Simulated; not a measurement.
# Calculations on InPH4OCl2

Part 1: Relaxation

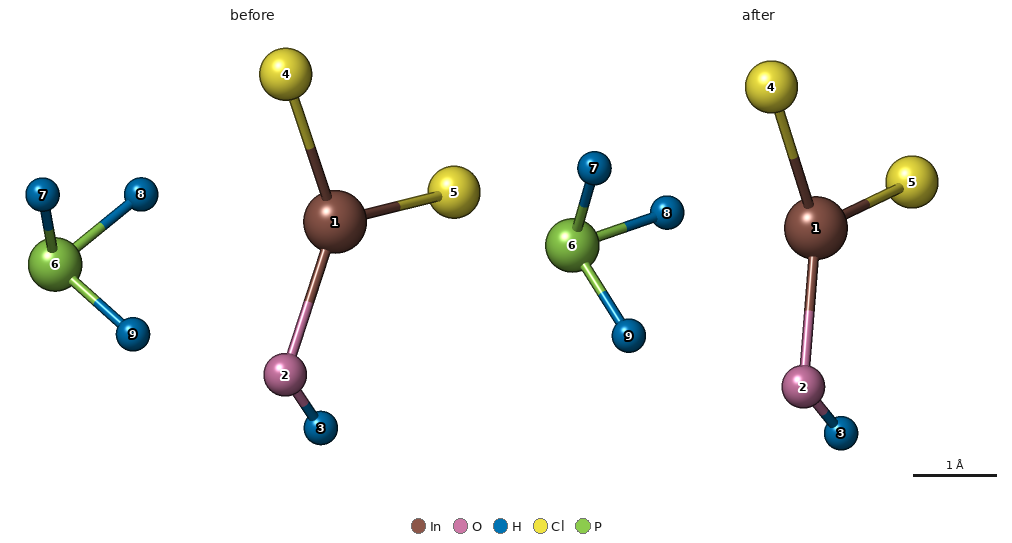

The structure of InPH4OCl2 before (left) and after (right) a relaxation, at one scale.

Style: ball-and-stick. Shown at a tilt.

The run was meant to prepare an end point of a later path (reaction) calculation, from a guessed geometry; whether the relaxed structure still is that end point isn't judged here.

Theory: RKS PBE-D4/def2-SVP.

Input
```yaml
crystal:
  periodic: [false, false, false]
  atoms:
    - { symbol: In, position_ang: [0.077615, -0.144836, 0.050568] }
    - { symbol: O, position_ang: [-0.080309, -0.28782, 2.040388] }
    - { symbol: H, position_ang: [-1.023283, -0.308699, 2.298615] }
    - { symbol: Cl, position_ang: [2.178538, -0.353447, -0.964734] }
    - { symbol: Cl, position_ang: [-1.859917, 0.069462, -1.275284] }
    - { symbol: P, position_ang: [0.766475, 3.149422, 1.548908] }
    - { symbol: H, position_ang: [2.047404, 2.619888, 1.134963] }
    - { symbol: H, position_ang: [0.168915, 2.885429, 0.249226] }
    - { symbol: H, position_ang: [0.351661, 1.884301, 2.078649] }
basis:
  gaussian: { orbitals: def2-SVP }
hamiltonian:
  xc: pbe
  dispersion: d4
relax:
  f_tol: 0.03
  max_steps: 50
```

Run as
```bash
dft run input.yaml --threads 4 --pin off --max-ram 5120MiB --backend cpu --events-out ev --progress --plain --runs-dir out
```

Q: Describe what moved and what it gained.

A: After 9 geometry steps the energy has fallen by 0.119 eV. The largest force component goes from 0.37 to 0.0048 eV/Å. The atom that moves furthest after the best rigid fit is H7 (0.64 Å). Largest moves by element: H 0.64 Å, Cl 0.62 Å, In 0.31 Å, P 0.27 Å, O 0.25 Å. Among the contacts that change: In1–P6 3.684 → 3.234 Å, In1–O2 2.001 → 2.020 Å, In1–Cl4 2.343 → 2.356 Å, P6–H9 1.433 → 1.445 Å.

Limits of the set-up: the start holds two separate molecules, 2.2 Å apart at their closest, whose relative position is a soft coordinate.

Part 2: Relaxation

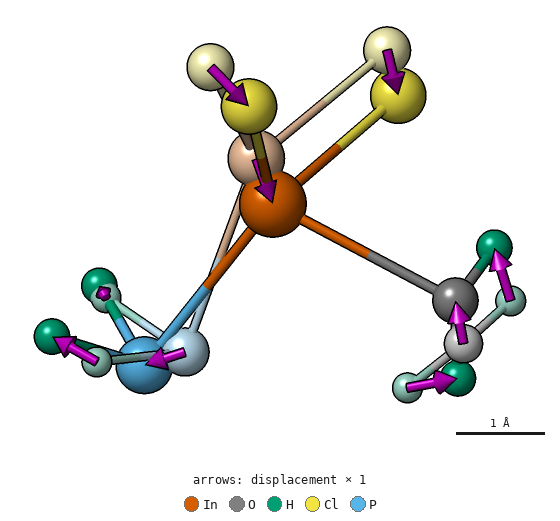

A relaxation of InPH$_{4}$OCl$_{2}$. The starting structure is drawn faded, the final one solid; purple arrows show the displacements, at their true length. The two geometries are superimposed by the best rigid fit.

Style: ball-and-stick. Shown at a tilt.

The run was meant to prepare an end point of a later path (reaction) calculation, from a guessed geometry; whether the relaxed structure still is that end point isn't judged here.

All numbers below come from RKS PBE-D4/def2-SVP. Set-up: no spin polarisation; force threshold 0.03 eV/Å; at most 50 steps.

**Describe the change and its energy.**

The largest move after the best rigid fit is that of an H atom, 0.64 Å. Largest moves by element: H 0.64 Å, Cl 0.63 Å, In 0.55 Å, O 0.50 Å, P 0.49 Å. Some distances before and after: In–O 3.174 → 2.375 Å, H–In 3.338 → 2.588 Å, Cl–In 2.376 → 2.428 Å, In–P 2.496 → 2.519 Å. New bonds form, among them: In–O (3.17 → 2.37 Å). Among the angles between lasting bonds that change: In–P–H 92.8° → 90.1°, H–O–H 102.5° → 104.9°, Cl–In–Cl 114.7° → 112.6°. After 11 geometry steps the energy has fallen by 11.3 kcal/mol. The largest force component goes from 0.63 to 0.013 eV/Å. The run took 20 s on 4 threads of Arm Neoverse V1, on a shared host, peak memory 0.18 GiB.

Limits of the set-up: the start holds two separate molecules, 2.6 Å apart at their closest, whose relative position is a soft coordinate.

Part 3: Path

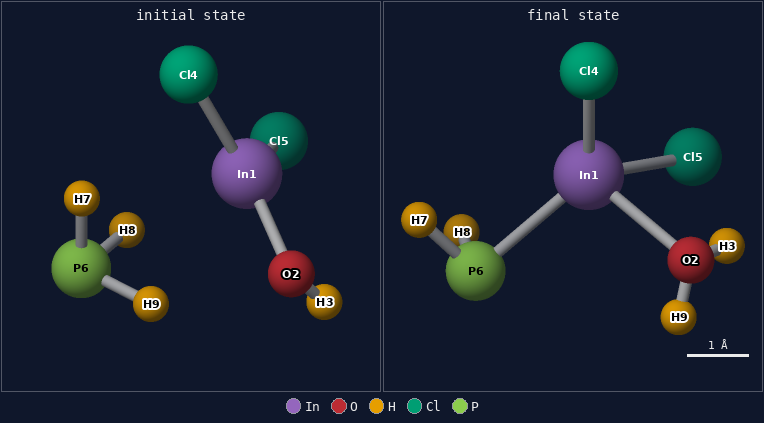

The two relaxed end points of a path for InPH₄OCl₂, made up at the start of InHOCl$_{2}$ and PH3. Style: ball-and-stick. Shown face on.

These are results of RKS PBE-D4/def2-SVP, not measurements.

Settings: 5 movable images; climbing image; force threshold 0.03 eV/Å; iteration limit 60.

Start:
```xyz
9

In    0.2176    0.0664    0.2421
O    -0.1156   -0.5138    2.1481
H    -1.0817   -0.5061    2.3053
Cl    2.3554   -0.2774   -0.6854
Cl   -1.5861    0.6008   -1.1963
P     0.8019    3.0684    1.2933
H     1.8284    2.3139    0.6168
H    -0.2033    2.7943    0.2939
H     0.4106    1.9672    2.1433
```

End:
```xyz
9

In    0.5155    0.7630    0.2022
O    -0.1742   -0.3069    2.2069
H    -1.0527   -0.5282    1.8050
Cl    2.1723   -0.7486   -0.5712
Cl   -1.7325    0.0694   -0.3976
P     0.8915    3.1419    0.9405
H     2.1780    3.1748    0.2906
H     0.2076    3.6185   -0.2361
H    -0.3782    0.3298    2.9209
```

> Predict the minimum-energy path and its barrier.

Forward barrier 30.4 kJ/mol, backward barrier 134.1 kJ/mol, with image 1 at the top; the reaction energy is −103.7 kJ/mol. Breaking: P6–H9 (1.45 → 1.62 at the top → 3.67 Å). Forming: In1–P6 (3.23 → 2.88 at the top → 2.52 Å), O2–H9 (2.54 → 1.44 at the top → 0.98 Å). The band is converged. At the top, the vibrational analysis gives one imaginary mode (757i cm⁻¹), as a transition state must have.

Energies of the converged images:

```tsv
image	path (Å)	E (kJ/mol)
0	0.00	0.0
1	1.06	30.4
2	1.61	-36.9
3	2.17	-79.9
4	2.72	-94.2
5	3.27	-100.8
6	3.83	-103.7
```

The geometry at the top of the path:

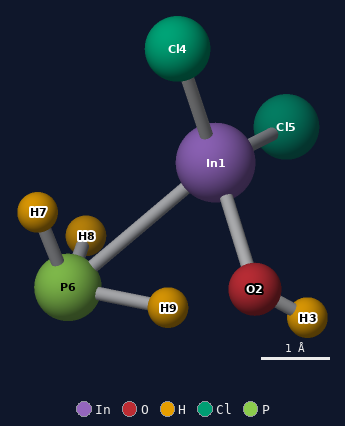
